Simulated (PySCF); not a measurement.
```xyz
15

O    -2.7309   -0.6602   -0.0559
C    -1.8450    0.3883   -0.3431
C    -0.3914    0.0313   -0.1441
C     0.0357   -1.2988   -0.1469
C     1.3631   -1.5432    0.0329
C     2.3277   -0.5965    0.2136
C     1.9166    0.7344    0.2104
C     0.5745    1.0149    0.0356
F     0.1827    2.3122    0.0459
H    -2.6434   -0.8998    0.8738
H    -2.0139    0.6359   -1.3970
H    -2.0797    1.2816    0.2546
H    -0.6899   -2.0835   -0.2993
H     3.3668   -0.8480    0.3531
H     2.6226    1.5393    0.3444
```

Geometry: GFN2-xTB.

Computed with PySCF 2.14.0, density-fitted response routines, UKS B3LYP, pcH-1 on C F H O, non-relativistic, mean-field spin-orbit, GIAO.

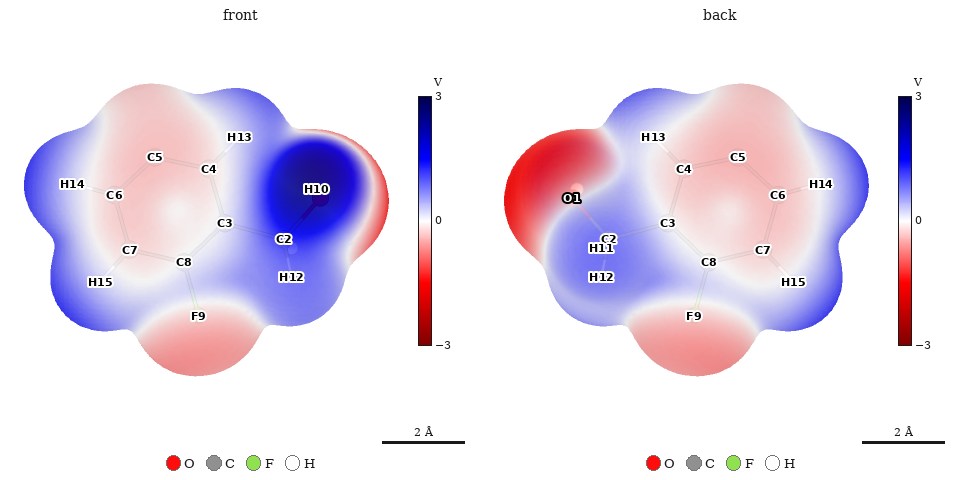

C7H6FO (SMILES OCc1c[c]ccc1F) (doublet). The electrostatic potential painted on the density surface at 0.002 e/bohr³, seen from the front and from behind; the colour scale runs from red (negative) to blue (positive).

Where is the surface potential most negative and most positive?

The most negative region (about −1.5 V, or −35 kcal/mol for a unit charge) lies over O1, the most positive (about +2.4 V, or +55 kcal/mol for a unit charge) over H10. O1 is a likely acceptor of a hydrogen bond.

The PySCF run behind this (15 atoms in its input) needed 87 s on one thread of Arm Neoverse V1, with a peak memory of 0.97 GiB. The host was shared with other jobs, which can slow a run.
